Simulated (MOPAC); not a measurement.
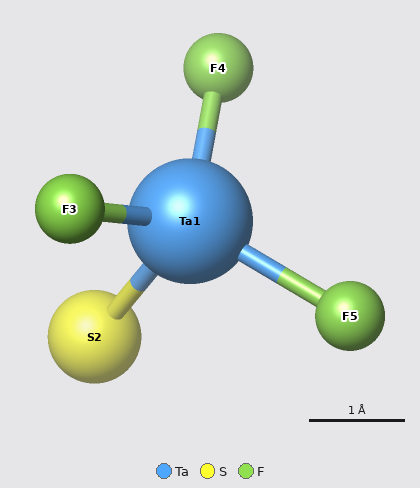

Figure 1. The starting structure (ball-and-stick view, seen at a tilt; atoms are numbered from 1 in the order of the input). Sticks mark near contacts. Bond lengths as drawn: F–Ta 1.77 to 2.00 Å and S–Ta 2.23 Å.

**Run report: TaSF₃, molecular dynamics**

The run: molecular dynamics of TaSF₃, SMILES [F][Ta]([F])([F])=[S]. Method and program: PM6, closed shell, COSMO solvent acetonitrile (MOPAC 23.2.5).

The atoms were displaced at random from an optimised geometry.

The input (job.mop)
```
PM6 CYCLES=50 EPS=35.7 SINGLET T-PRIORITY=2 DRC THREADS=1 AUX(PRECISION=6)
PM6 md
[F][Ta]([F])([F])=[S]
Ta 0.049005 1 -0.029203 1 -0.234631 1
S 0.011640 1 0.011851 1 1.999090 1
F 1.779622 1 0.040758 1 -0.574818 1
F -0.872936 1 1.597381 1 -0.604801 1
F -1.009387 1 -1.652600 1 -0.714466 1
```

Launch command:
```bash
mopac job.mop
```

Output
```
MOPAC v23.2.5
PM6 CALCULATION RESULTS

 *  PM6        - The PM6 Hamiltonian to be used
 *  SINGLET    - SPIN STATE DEFINED AS A SINGLET
 *  EPS=35.7   - USE COSMO IMPLICIT SOLVATION MODEL
 *  DRC        - DYNAMIC REACTION COORDINATE CALCULATION
 *  THREADS=1  - MULTI-THREADING NOT USED
 *  CYCLES=    - DO A MAXIMUM OF 50 STEPS
 *  AUX        - OUTPUT AUXILIARY INFORMATION
 *  T-PRIOR    - TIME TAKES PRIORITY IN DRC
PM6 CYCLES=50 EPS=35.7 SINGLET T-PRIORITY=2 DRC THREADS=1 AUX(PRECISION=6)
 PM6 md
 [F][Ta]([F])([F])=[S]
   ATOM   CHEMICAL          X               Y               Z
  NUMBER   SYMBOL      (ANGSTROMS)     (ANGSTROMS)     (ANGSTROMS)

     1      Ta          0.04900500  *  -0.02920300  *  -0.23463100  *
     2       S          0.01164000  *   0.01185100  *   1.99909000  *
     3       F          1.77962200  *   0.04075800  *  -0.57481800  *
     4       F         -0.87293600  *   1.59738100  *  -0.60480100  *
     5       F         -1.00938700  *  -1.65260000  *  -0.71446600  *

          CARTESIAN COORDINATES

    NO.       ATOM           X           Y           Z

     1        Ta          0.0490     -0.0292     -0.2346
     2         S          0.0116      0.0119      1.9991
     3         F          1.7796      0.0408     -0.5748
     4         F         -0.8729      1.5974     -0.6048
     5         F         -1.0094     -1.6526     -0.7145

           Empirical Formula: Ta S F3  =     5 atoms

      MOLECULAR POINT GROUP   :   Cs

 SINGLET STATE CALCULATION

      RHF CALCULATION, NO. OF DOUBLY OCCUPIED LEVELS = 16

 TIME PRIORITY, INTERVAL = 2.00 FEMTOSECONDS

 FEMTOSECONDS  POINT  POTENTIAL + KINETIC  =   TOTAL     ERROR    REF%   MOVEMENT
     0.000       1  -253.96185    0.00000  -253.96185   0.00000     1   %  0.0000
     2.000      14  -254.55197    0.59010  -253.96187  -0.00002     2   %  0.0095
     4.000      14  -256.26644    2.28875  -253.97770  -0.01585     3   %  0.0376
     6.000      28  -258.71300    4.73784  -253.97515  -0.01330     4   %  0.0827
     8.000      33  -261.14628    7.18616  -253.96012   0.00175     5   %  0.1423
    10.000      36  -263.47435    9.51404  -253.96032   0.00156     6   %  0.2127
    12.000      40  -264.97112   11.00828  -253.96283  -0.00094     7   %  0.2906
    14.000      45  -265.19145   11.23751  -253.95394   0.00797     8   %  0.3712
    16.000      49  -264.03004   10.07342  -253.95662   0.00530     9   %  0.4496
    18.000      54  -261.85062    7.88459  -253.96603  -0.00410    10   %  0.5206
    20.000      58  -258.91305    4.95482  -253.95823   0.00371    11   %  0.5797
    22.000      62  -256.26019    2.31135  -253.94884   0.01311    12   %  0.6220
    24.000      65  -254.86781    0.90447  -253.96334  -0.00139    13   %  0.6442
    26.000      68  -255.19673    1.23540  -253.96133   0.00062    14   %  0.6452
    28.000      70  -257.12368    3.16052  -253.96317  -0.00121    15   %  0.6255
    30.000      73  -259.88324    5.92902  -253.95423   0.00773    16   %  0.5881
    32.000      77  -262.59990    8.61898  -253.98092  -0.01895    17   %  0.5374
    34.000      82  -264.47213   10.51881  -253.95331   0.00867    18   %  0.4796
    36.000      86  -265.27270   11.19168  -254.08102  -0.11902    19   %  0.4224
    38.000      90  -264.73045   10.77253  -253.95792   0.00409    20   %  0.3745
    40.000      94  -263.15372    9.19125  -253.96247  -0.00044    21   %  0.3438
    42.000      97  -261.03552    7.06518  -253.97033  -0.00829    22   %  0.3318
    44.000     100  -258.77287    4.80710  -253.96578  -0.00373    23   %  0.3350
    46.000     102  -256.82702    2.86670  -253.96032   0.00173    24   %  0.3474
    48.000     104  -255.70660    1.73210  -253.97450  -0.01244    25   %  0.3638
    50.000     106  -255.40410    1.44740  -253.95670   0.00536    26   %  0.3815
    52.000     108  -256.17036    2.18400  -253.98636  -0.02430    27   %  0.3997
    54.000     110  -257.81433    3.84251  -253.97181  -0.00975    28   %  0.4204
    56.000     112  -260.03394    6.09564  -253.93830   0.02377    29   %  0.4468
    58.000     114  -262.45270    8.49660  -253.95610   0.00599    30   %  0.4818
    60.000     118  -264.55643   10.59249  -253.96394  -0.00185    31   %  0.5272
    62.000     121  -265.84844   11.90184  -253.94661   0.01551    32   %  0.5821
    64.000     126  -266.02535   12.01342  -254.01193  -0.04980    33   %  0.6436
    66.000     130  -264.93073   10.96733  -253.96340  -0.00125    34   %  0.7078
    68.000     135  -262.56182    8.60099  -253.96083   0.00133    35   %  0.7698
    70.000     139  -259.59151    5.63314  -253.95837   0.00380    36   %  0.8245
    72.000     143  -257.01729    3.05197  -253.96532  -0.00314    37   %  0.8682
    74.000     146  -255.66958    1.70782  -253.96176   0.00042    38   %  0.8986
    76.000     149  -256.09146    2.12335  -253.96810  -0.00592    39   %  0.9153
    78.000     151  -258.15558    4.20210  -253.95348   0.00871    40   %  0.9200
    80.000     155  -261.01990    7.06463  -253.95527   0.00692    41   %  0.9166
    82.000     159  -263.70069    9.75548  -253.94521   0.01700    42   %  0.9097
    84.000     164  -265.42727   11.46729  -253.95998   0.00224    43   %  0.9039
    86.000     168  -265.75384   11.64077  -254.11307  -0.15084    44   %  0.9028
    88.000     172  -264.72983   10.68785  -254.04199  -0.07973    45   %  0.9080
    90.000     176  -262.90361    8.93256  -253.97105  -0.00878    46   %  0.9195
    92.000     179  -260.61652    6.61210  -254.00443  -0.04215    47   %  0.9361
    94.000     181  -258.25948    4.29606  -253.96342  -0.00114    48   %  0.9557
    96.000     184  -256.34484    2.37297  -253.97187  -0.00958    49   %  0.9765
    98.000     186  -255.16533    1.20530  -253.96002   0.00226    50   %  0.9967

 *                    *
 * JOB ENDED NORMALLY *
 *                    *

 TOTAL JOB TIME:             0.70 SECONDS

 == MOPAC DONE ==
```

Trajectory as extended XYZ (Å, eV, eV/Å), 50 frames, from step=0 to step=49
```
5
Properties=species:S:1:pos:R:3 step=0 time_fs=0.0 energy=-11.01283
Ta    0.0490   -0.0292   -0.2346
S     0.0116    0.0119    1.9991
F     1.7796    0.0408   -0.5748
F    -0.8729    1.5974   -0.6048
F    -1.0094   -1.6526   -0.7145
5
Properties=species:S:1:pos:R:3 step=1 time_fs=2.0 energy=-11.03842
Ta    0.0483   -0.0293   -0.2345
S     0.0117    0.0118    1.9975
F     1.7826    0.0409   -0.5752
F    -0.8716    1.5953   -0.6042
F    -1.0070   -1.6493   -0.7132
5
Properties=species:S:1:pos:R:3 step=2 time_fs=4.0 energy=-11.11276
Ta    0.0483   -0.0293   -0.2345
S     0.0117    0.0118    1.9975
F     1.7826    0.0409   -0.5752
F    -0.8716    1.5953   -0.6042
F    -1.0070   -1.6493   -0.7132
5
Properties=species:S:1:pos:R:3 step=3 time_fs=6.0 energy=-11.21886
Ta    0.0434   -0.0303   -0.2336
S     0.0118    0.0112    1.9860
F     1.8026    0.0416   -0.5779
F    -0.8621    1.5809   -0.5995
F    -0.9901   -1.6252   -0.7039
5
Properties=species:S:1:pos:R:3 step=4 time_fs=8.0 energy=-11.32437
Ta    0.0391   -0.0313   -0.2329
S     0.0119    0.0106    1.9754
F     1.8196    0.0422   -0.5801
F    -0.8538    1.5681   -0.5954
F    -0.9746   -1.6032   -0.6953
5
Properties=species:S:1:pos:R:3 step=5 time_fs=10.0 energy=-11.42533
Ta    0.0358   -0.0320   -0.2323
S     0.0120    0.0101    1.9668
F     1.8324    0.0427   -0.5816
F    -0.8474    1.5582   -0.5921
F    -0.9622   -1.5855   -0.6883
5
Properties=species:S:1:pos:R:3 step=6 time_fs=12.0 energy=-11.49024
Ta    0.0315   -0.0331   -0.2315
S     0.0120    0.0094    1.9553
F     1.8482    0.0431   -0.5832
F    -0.8393    1.5457   -0.5878
F    -0.9458   -1.5622   -0.6788
5
Properties=species:S:1:pos:R:3 step=7 time_fs=14.0 energy=-11.49979
Ta    0.0266   -0.0344   -0.2306
S     0.0121    0.0085    1.9412
F     1.8659    0.0435   -0.5847
F    -0.8301    1.5316   -0.5826
F    -0.9262   -1.5344   -0.6670
5
Properties=species:S:1:pos:R:3 step=8 time_fs=16.0 energy=-11.44943
Ta    0.0232   -0.0354   -0.2300
S     0.0121    0.0077    1.9302
F     1.8782    0.0437   -0.5854
F    -0.8238    1.5220   -0.5788
F    -0.9117   -1.5139   -0.6579
5
Properties=species:S:1:pos:R:3 step=9 time_fs=18.0 energy=-11.35492
Ta    0.0193   -0.0366   -0.2292
S     0.0121    0.0065    1.9166
F     1.8919    0.0437   -0.5856
F    -0.8172    1.5121   -0.5743
F    -0.8950   -1.4907   -0.6466
5
Properties=species:S:1:pos:R:3 step=10 time_fs=20.0 energy=-11.22753
Ta    0.0166   -0.0375   -0.2286
S     0.0120    0.0053    1.9053
F     1.9018    0.0435   -0.5850
F    -0.8131    1.5065   -0.5707
F    -0.8830   -1.4747   -0.6374
5
Properties=species:S:1:pos:R:3 step=11 time_fs=22.0 energy=-11.11249
Ta    0.0146   -0.0381   -0.2281
S     0.0119    0.0039    1.8939
F     1.9098    0.0429   -0.5833
F    -0.8112    1.5049   -0.5675
F    -0.8742   -1.4644   -0.6285
5
Properties=species:S:1:pos:R:3 step=12 time_fs=24.0 energy=-11.05211
Ta    0.0142   -0.0380   -0.2278
S     0.0118    0.0025    1.8864
F     1.9131    0.0420   -0.5808
F    -0.8124    1.5085   -0.5656
F    -0.8725   -1.4650   -0.6228
5
Properties=species:S:1:pos:R:3 step=13 time_fs=26.0 energy=-11.06638
Ta    0.0154   -0.0373   -0.2278
S     0.0118    0.0008    1.8811
F     1.9125    0.0405   -0.5766
F    -0.8172    1.5184   -0.5645
F    -0.8778   -1.4775   -0.6191
5
Properties=species:S:1:pos:R:3 step=14 time_fs=28.0 energy=-11.14994
Ta    0.0167   -0.0366   -0.2280
S     0.0117   -0.0002    1.8799
F     1.9101    0.0396   -0.5738
F    -0.8212    1.5262   -0.5643
F    -0.8838   -1.4893   -0.6182
5
Properties=species:S:1:pos:R:3 step=15 time_fs=30.0 energy=-11.26960
Ta    0.0188   -0.0356   -0.2284
S     0.0116   -0.0013    1.8798
F     1.9055    0.0383   -0.5701
F    -0.8269    1.5371   -0.5644
F    -0.8931   -1.5069   -0.6179
5
Properties=species:S:1:pos:R:3 step=16 time_fs=32.0 energy=-11.38741
Ta    0.0217   -0.0341   -0.2291
S     0.0116   -0.0027    1.8814
F     1.8980    0.0365   -0.5651
F    -0.8346    1.5513   -0.5647
F    -0.9063   -1.5310   -0.6184
5
Properties=species:S:1:pos:R:3 step=17 time_fs=34.0 energy=-11.46860
Ta    0.0259   -0.0321   -0.2304
S     0.0114   -0.0044    1.8854
F     1.8864    0.0343   -0.5583
F    -0.8446    1.5697   -0.5652
F    -0.9242   -1.5633   -0.6193
5
Properties=species:S:1:pos:R:3 step=18 time_fs=36.0 energy=-11.50331
Ta    0.0297   -0.0303   -0.2318
S     0.0113   -0.0059    1.8900
F     1.8749    0.0321   -0.5520
F    -0.8533    1.5854   -0.5654
F    -0.9397   -1.5914   -0.6200
5
Properties=species:S:1:pos:R:3 step=19 time_fs=38.0 energy=-11.47980
Ta    0.0337   -0.0284   -0.2336
S     0.0111   -0.0076    1.8959
F     1.8615    0.0297   -0.5448
F    -0.8622    1.6014   -0.5652
F    -0.9558   -1.6206   -0.6200
5
Properties=species:S:1:pos:R:3 step=20 time_fs=40.0 energy=-11.41142
Ta    0.0380   -0.0262   -0.2359
S     0.0109   -0.0097    1.9030
F     1.8462    0.0269   -0.5363
F    -0.8710    1.6174   -0.5642
F    -0.9720   -1.6508   -0.6189
5
Properties=species:S:1:pos:R:3 step=21 time_fs=42.0 energy=-11.31957
Ta    0.0412   -0.0245   -0.2383
S     0.0107   -0.0115    1.9091
F     1.8337    0.0244   -0.5287
F    -0.8771    1.6287   -0.5626
F    -0.9836   -1.6733   -0.6165
5
Properties=species:S:1:pos:R:3 step=22 time_fs=44.0 energy=-11.22145
Ta    0.0440   -0.0226   -0.2411
S     0.0104   -0.0137    1.9156
F     1.8218    0.0216   -0.5201
F    -0.8819    1.6378   -0.5595
F    -0.9932   -1.6934   -0.6119
5
Properties=species:S:1:pos:R:3 step=23 time_fs=46.0 energy=-11.13707
Ta    0.0454   -0.0214   -0.2433
S     0.0101   -0.0154    1.9197
F     1.8153    0.0195   -0.5139
F    -0.8835    1.6416   -0.5564
F    -0.9973   -1.7040   -0.6071
5
Properties=species:S:1:pos:R:3 step=24 time_fs=48.0 energy=-11.08849
Ta    0.0460   -0.0202   -0.2458
S     0.0098   -0.0173    1.9233
F     1.8113    0.0172   -0.5072
F    -0.8834    1.6425   -0.5521
F    -0.9987   -1.7107   -0.6005
5
Properties=species:S:1:pos:R:3 step=25 time_fs=50.0 energy=-11.07537
Ta    0.0455   -0.0191   -0.2485
S     0.0094   -0.0195    1.9259
F     1.8110    0.0148   -0.5004
F    -0.8808    1.6397   -0.5463
F    -0.9962   -1.7122   -0.5915
5
Properties=species:S:1:pos:R:3 step=26 time_fs=52.0 energy=-11.10860
Ta    0.0437   -0.0182   -0.2515
S     0.0090   -0.0219    1.9271
F     1.8159    0.0123   -0.4934
F    -0.8752    1.6321   -0.5389
F    -0.9886   -1.7063   -0.5797
5
Properties=species:S:1:pos:R:3 step=27 time_fs=54.0 energy=-11.17989
Ta    0.0408   -0.0177   -0.2542
S     0.0086   -0.0242    1.9264
F     1.8251    0.0099   -0.4873
F    -0.8675    1.6211   -0.5309
F    -0.9770   -1.6938   -0.5668
5
Properties=species:S:1:pos:R:3 step=28 time_fs=56.0 energy=-11.27614
Ta    0.0381   -0.0176   -0.2561
S     0.0082   -0.0259    1.9249
F     1.8339    0.0083   -0.4832
F    -0.8609    1.6114   -0.5247
F    -0.9662   -1.6810   -0.5568
5
Properties=species:S:1:pos:R:3 step=29 time_fs=58.0 energy=-11.38103
Ta    0.0355   -0.0176   -0.2576
S     0.0079   -0.0273    1.9230
F     1.8423    0.0070   -0.4798
F    -0.8548    1.6025   -0.5194
F    -0.9558   -1.6681   -0.5479
5
Properties=species:S:1:pos:R:3 step=30 time_fs=60.0 energy=-11.47225
Ta    0.0307   -0.0180   -0.2601
S     0.0074   -0.0297    1.9187
F     1.8581    0.0047   -0.4743
F    -0.8438    1.5863   -0.5099
F    -0.9356   -1.6422   -0.5319
5
Properties=species:S:1:pos:R:3 step=31 time_fs=62.0 energy=-11.52828
Ta    0.0273   -0.0184   -0.2617
S     0.0070   -0.0313    1.9151
F     1.8690    0.0032   -0.4706
F    -0.8365    1.5754   -0.5036
F    -0.9209   -1.6229   -0.5208
5
Properties=species:S:1:pos:R:3 step=32 time_fs=64.0 energy=-11.53595
Ta    0.0222   -0.0194   -0.2640
S     0.0065   -0.0337    1.9091
F     1.8850    0.0009   -0.4650
F    -0.8261    1.5603   -0.4943
F    -0.8980   -1.5924   -0.5038
5
Properties=species:S:1:pos:R:3 step=33 time_fs=66.0 energy=-11.48848
Ta    0.0186   -0.0202   -0.2656
S     0.0060   -0.0355    1.9044
F     1.8962   -0.0009   -0.4606
F    -0.8194    1.5508   -0.4874
F    -0.8809   -1.5697   -0.4910
5
Properties=species:S:1:pos:R:3 step=34 time_fs=68.0 energy=-11.38576
Ta    0.0147   -0.0214   -0.2676
S     0.0055   -0.0378    1.8986
F     1.9082   -0.0033   -0.4550
F    -0.8130    1.5423   -0.4794
F    -0.8612   -1.5441   -0.4755
5
Properties=species:S:1:pos:R:3 step=35 time_fs=70.0 energy=-11.25695
Ta    0.0121   -0.0223   -0.2694
S     0.0050   -0.0398    1.8939
F     1.9165   -0.0054   -0.4499
F    -0.8097    1.5390   -0.4731
F    -0.8468   -1.5264   -0.4628
5
Properties=species:S:1:pos:R:3 step=36 time_fs=72.0 energy=-11.14532
Ta    0.0101   -0.0231   -0.2714
S     0.0046   -0.0421    1.8894
F     1.9230   -0.0082   -0.4435
F    -0.8090    1.5407   -0.4663
F    -0.8346   -1.5141   -0.4489
5
Properties=species:S:1:pos:R:3 step=37 time_fs=74.0 energy=-11.08688
Ta    0.0097   -0.0233   -0.2732
S     0.0042   -0.0440    1.8866
F     1.9253   -0.0107   -0.4375
F    -0.8114    1.5475   -0.4611
F    -0.8296   -1.5131   -0.4381
5
Properties=species:S:1:pos:R:3 step=38 time_fs=76.0 energy=-11.10518
Ta    0.0107   -0.0228   -0.2753
S     0.0038   -0.0461    1.8848
F     1.9238   -0.0139   -0.4305
F    -0.8175    1.5611   -0.4560
F    -0.8310   -1.5245   -0.4277
5
Properties=species:S:1:pos:R:3 step=39 time_fs=78.0 energy=-11.19468
Ta    0.0119   -0.0222   -0.2764
S     0.0037   -0.0473    1.8844
F     1.9210   -0.0157   -0.4264
F    -0.8222    1.5709   -0.4535
F    -0.8350   -1.5363   -0.4227
5
Properties=species:S:1:pos:R:3 step=40 time_fs=80.0 energy=-11.31889
Ta    0.0145   -0.0209   -0.2781
S     0.0035   -0.0488    1.8844
F     1.9146   -0.0185   -0.4203
F    -0.8305    1.5875   -0.4502
F    -0.8442   -1.5598   -0.4163
5
Properties=species:S:1:pos:R:3 step=41 time_fs=82.0 energy=-11.43514
Ta    0.0173   -0.0195   -0.2795
S     0.0034   -0.0501    1.8847
F     1.9069   -0.0210   -0.4150
F    -0.8385    1.6032   -0.4476
F    -0.8548   -1.5847   -0.4116
5
Properties=species:S:1:pos:R:3 step=42 time_fs=84.0 energy=-11.51002
Ta    0.0212   -0.0174   -0.2811
S     0.0033   -0.0515    1.8852
F     1.8951   -0.0242   -0.4084
F    -0.8489    1.6230   -0.4445
F    -0.8698   -1.6186   -0.4064
5
Properties=species:S:1:pos:R:3 step=43 time_fs=86.0 energy=-11.52418
Ta    0.0247   -0.0155   -0.2824
S     0.0033   -0.0525    1.8854
F     1.8839   -0.0269   -0.4029
F    -0.8575    1.6393   -0.4419
F    -0.8831   -1.6484   -0.4025
5
Properties=species:S:1:pos:R:3 step=44 time_fs=88.0 energy=-11.47977
Ta    0.0285   -0.0134   -0.2837
S     0.0032   -0.0536    1.8849
F     1.8706   -0.0300   -0.3969
F    -0.8663    1.6560   -0.4390
F    -0.8975   -1.6805   -0.3984
5
Properties=species:S:1:pos:R:3 step=45 time_fs=90.0 energy=-11.40058
Ta    0.0326   -0.0110   -0.2849
S     0.0032   -0.0546    1.8831
F     1.8552   -0.0336   -0.3901
F    -0.8751    1.6725   -0.4353
F    -0.9125   -1.7149   -0.3938
5
Properties=species:S:1:pos:R:3 step=46 time_fs=92.0 energy=-11.30140
Ta    0.0356   -0.0090   -0.2858
S     0.0031   -0.0553    1.8802
F     1.8431   -0.0367   -0.3845
F    -0.8809    1.6834   -0.4318
F    -0.9230   -1.7404   -0.3899
5
Properties=species:S:1:pos:R:3 step=47 time_fs=94.0 energy=-11.19919
Ta    0.0373   -0.0076   -0.2863
S     0.0031   -0.0557    1.8772
F     1.8358   -0.0390   -0.3806
F    -0.8838    1.6892   -0.4290
F    -0.9289   -1.7560   -0.3869
5
Properties=species:S:1:pos:R:3 step=48 time_fs=96.0 energy=-11.11616
Ta    0.0390   -0.0057   -0.2868
S     0.0028   -0.0562    1.8704
F     1.8279   -0.0430   -0.3747
F    -0.8856    1.6935   -0.4238
F    -0.9344   -1.7744   -0.3817
5
Properties=species:S:1:pos:R:3 step=49 time_fs=98.0 energy=-11.06502
Ta    0.0390   -0.0045   -0.2869
S     0.0026   -0.0564    1.8642
F     1.8265   -0.0459   -0.3709
F    -0.8844    1.6923   -0.4195
F    -0.9346   -1.7812   -0.3778
```

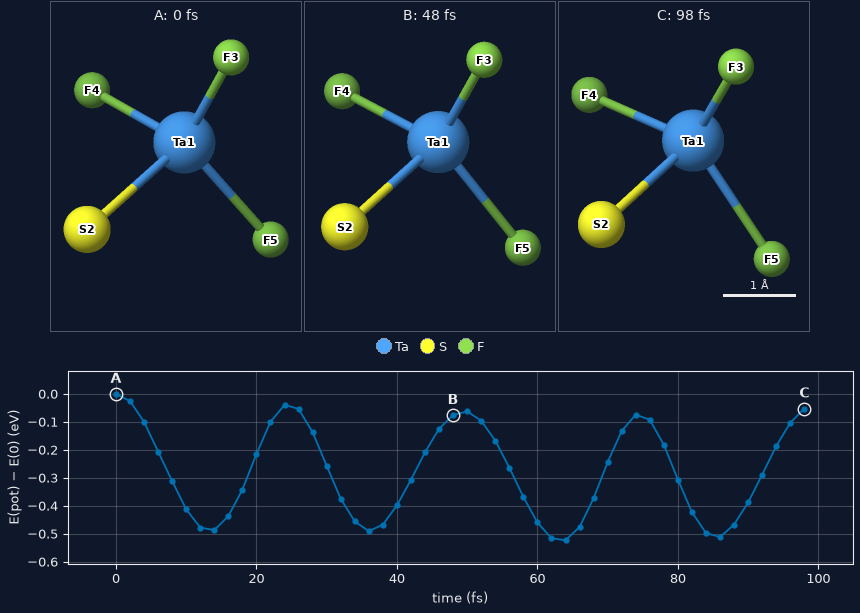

Figure 2. Frames of the molecular dynamics (ball-and-stick, seen at a tilt) above the curves, on which the letters mark them. The trajectory kept here has 50 frames over 98 fs. The potential energy ends 0.052 eV below its first value. After an unweighted best fit of the last frame on the first, the root-mean-square displacement is 0.19 Å.

Key numbers

| quantity | value |
| --- | --- |
| outcome | finished |
| trajectory | 50 frames kept, 98 fs |
| basis functions (step not recorded) | 30 |
| hardware | 1 thread of AMD EPYC (Zen 4), 64 GiB of memory available, shared host |
| wall time | 0.72 s |
| peak memory | 0.07 GiB |

Remarks

MOPAC's energies along a path are heats of formation. So short a trajectory is not equilibrated.
